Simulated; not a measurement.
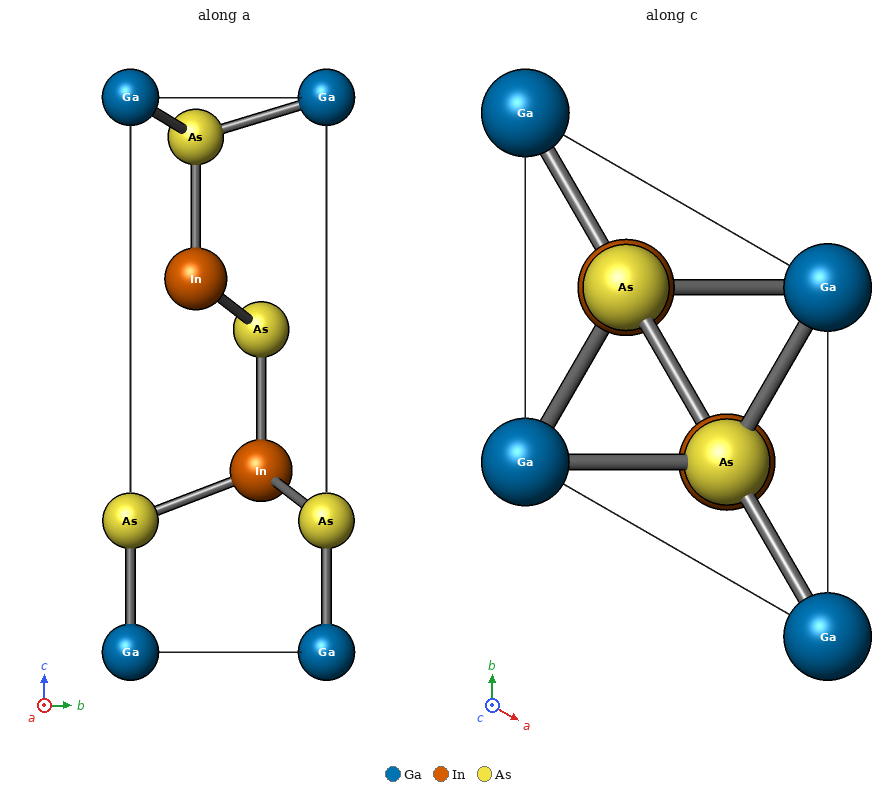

Drawn in the ball-and-stick manner and seen along the a axis and along the c axis. The frame is the conventional unit cell; atoms at its boundary are shown with their periodic copies.

In$_{2}$GaAs$_{3}$, space group P3m1 (No. 156), a = 4.22 Å, b = 4.22 Å, c = 10.35 Å, α = 90.00°, β = 90.00°, γ = 120.00°.

Level of theory and settings: unnamed code, difference of finished runs, DFT, HSE06, plane waves, PAW, a cutoff energy of 420 eV.

**What is the band gap, if any?**

A semiconductor at this level, with a gap of 0.34 eV.

The cell started as a structure type filled with these elements by a generator (whether the compound takes this form wasn't checked). Earlier steps of the study may have refined or changed the cell and positions. It was run through an electronic-structure code as a DFT input.
